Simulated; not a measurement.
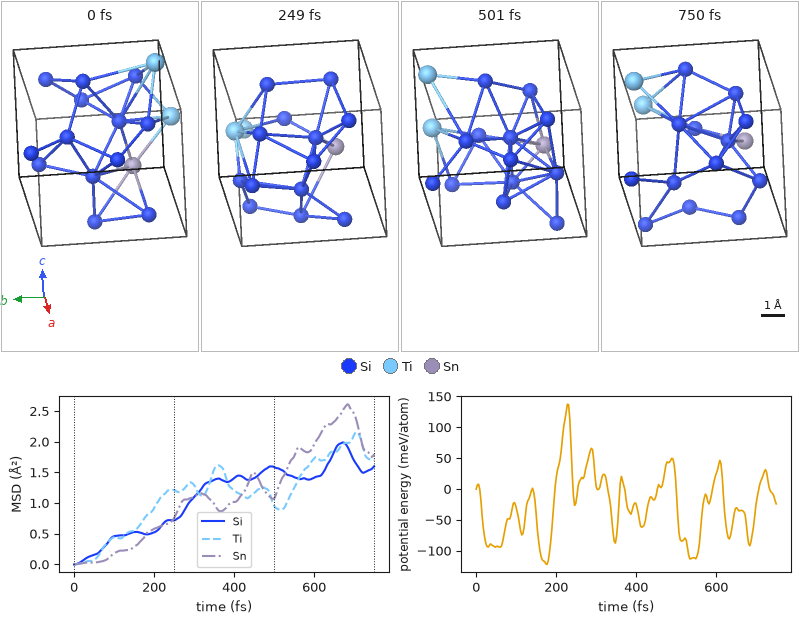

First-principles dynamics of an amorphous cell of composition Ti2Si13Sn (16 atoms in the cell), 750 fs long. Frames and the history of the run. A ball-and-stick model of the simulation cell, seen from a free direction. Atoms that leave the cell re-enter on the other side. Bonds to atoms that aren't drawn are left out.

All numbers below come from DFT PBE, scalar-relativistic, plane waves, PAW. Set-up: plane-wave cutoff 420 eV; k-point mesh 1 × 1 × 1; Fermi-Dirac smearing 0.206 eV; volume 1.05 times that of the reference cell; set temperature 2390 K; time step 3 fs.

**What happens in this trajectory?**

Root-mean-square distances from the starting positions over the second half, with the common drift of all atoms taken out: Sn 1.31 Å, Si 1.24 Å, Ti 1.22 Å. That is a large part of the typical shortest distance between atoms in the first frame, about 2.2 Å and still growing: the atoms leave their places as in a liquid. Bond changes: 31 Si–Si bonds form between 63 fs and 738 fs; 11 Si–Si contacts open and close in turn; 31 Si–Si bonds break between 159 fs and 750 fs. Over the second half the temperature averages 2467 K (spread ±415 K). The potential energy in the second half lies on average 28.7 meV per atom below the first frame. The mean pressure there is 6.3 GPa.

Limits of the set-up: the periodic images lie only 6.5 Å apart, so the values are limited by the cell's size.

The PBE dynamics run behind this (16 atoms in its input) took 3.7 min of wall time on 2 threads of Arm Neoverse V2, with a peak memory of 0.44 GiB. Command: `dft run input.yaml --threads 2 --pin off --max-ram 5120MiB --backend cpu --events-out ev --progress --plain --runs-dir out`. The host was shared with other jobs. The program was a development build.
